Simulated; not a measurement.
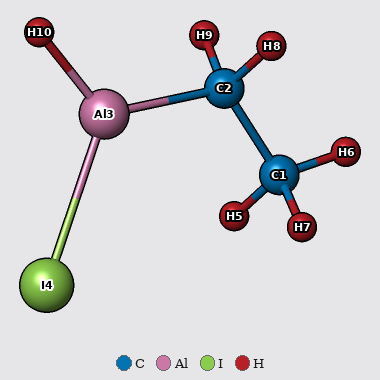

The system is C₂H₆AlI, SMILES C[CH2][AlH][I]; the picture shows the reference structure. Coordinates scanned: (1) dihedral C1–C2–Al3–I4; (2) dihedral H5–C1–C2–Al3. Nothing is relaxed (all other coordinates rigid). The grid has 9 × 9 points. All energies are given in meV relative to the lowest grid point. Theory: RKS PBE-D4/def2-SVP.

Its coordinates:

```xyz
10

C    -0.9854    0.8183    0.3645
C     0.1061   -0.2094    0.6926
Al    1.1901   -0.9218   -0.7860
I     0.7313   -0.1376   -3.1183
H    -1.7384    0.4087   -0.3398
H    -1.5306    1.1506    1.2733
H    -0.5660    1.7251   -0.1177
H     0.8345    0.2019    1.4312
H    -0.3245   -1.0998    1.2093
H     2.3658   -1.9872   -0.6063
```

Range: dihedral C1–C2–Al3–I4 from −180 to 140°; dihedral H5–C1–C2–Al3 from −30.0 to 150.0°.

Question: What landscape does the calculation give?

Answer: The lowest grid point is at dihedral C1–C2–Al3–I4 = 20°, dihedral H5–C1–C2–Al3 = 60.0°. The bottom of the well lies between grid points, at about dihedral C1–C2–Al3–I4 = 0°, dihedral H5–C1–C2–Al3 = 60°, about 5.3 meV lower on the interpolated surface. The energy also falls towards the edge at dihedral C1–C2–Al3–I4 = −20°, dihedral H5–C1–C2–Al3 = 150.0° (45 meV above the lowest) and dihedral C1–C2–Al3–I4 = 20°, dihedral H5–C1–C2–Al3 = −30.0° (47 meV above the lowest), where a further well may lie outside the range. There is a further well near dihedral C1–C2–Al3–I4 = −180°, dihedral H5–C1–C2–Al3 = 60.0° (24 meV above the lowest at that grid point). The highest grid point, dihedral C1–C2–Al3–I4 = 100°, dihedral H5–C1–C2–Al3 = −7.5°, lies 176 meV above the lowest. On the interpolated surface the easiest way out of the lowest well to the well at dihedral C1–C2–Al3–I4 = −180°, dihedral H5–C1–C2–Al3 = 60.0° passes a barrier of about 57 meV, counted from the interpolated bottom of the well. Round the minimum the valley is somewhat tilted: raising dihedral C1–C2–Al3–I4 shifts the best value of dihedral H5–C1–C2–Al3 upwards (coupling k₁₂/√(k₁₁k₂₂) about −0.3).

```
dihedral H5–C1–C2–Al3 ↓, dihedral C1–C2–Al3–I4 →  −180  −140  −100  −60  −20   20   60  100  140
                                           150.0    72    96   117   88   45   57  102  109   81
                                           127.5   117   143   175  151   96  102  157  172  137
                                           105.0   107   124   158  146   93   84  137  164  134
                                            82.5    55    63    88   79   38   27   67   96   77
                                            60.0    24    35    52   33    0    0   33   52   36
                                            37.5    53    75    93   64   25   36   77   86   61
                                            15.0   106   133   162  135   83   91  144  156  122
                                            −7.5   118   138   173  158  102   97  152  176  144
                                           −30.0    74    83   112  104   59   47   90  120   98
```

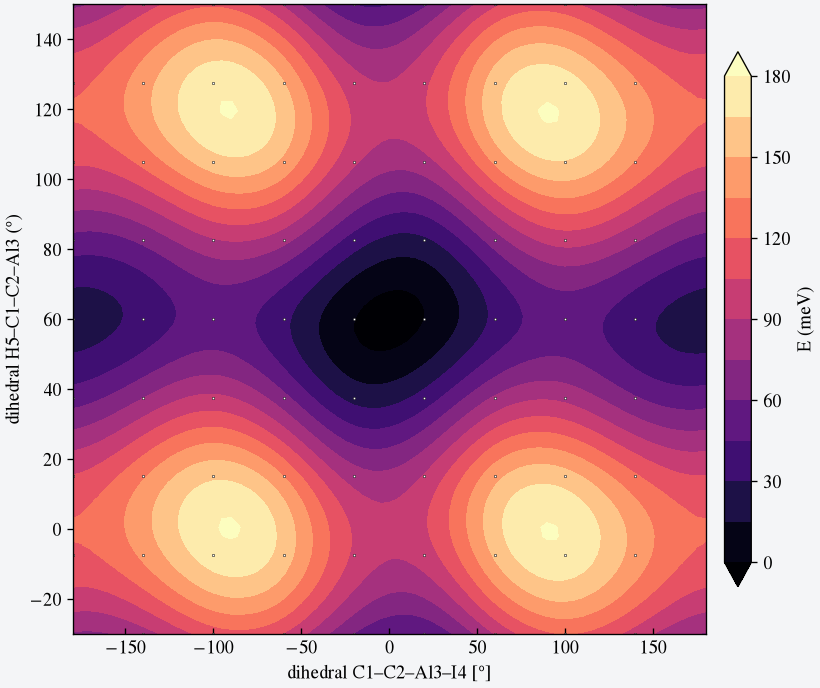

In the figure: filled contours, dots at the grid points, one colour for all values above the top of the scale. Between grid points the surface is interpolated.

Time for the 81 points that were run: 23 min on 1 thread of Arm Neoverse N1, with other jobs on the host.
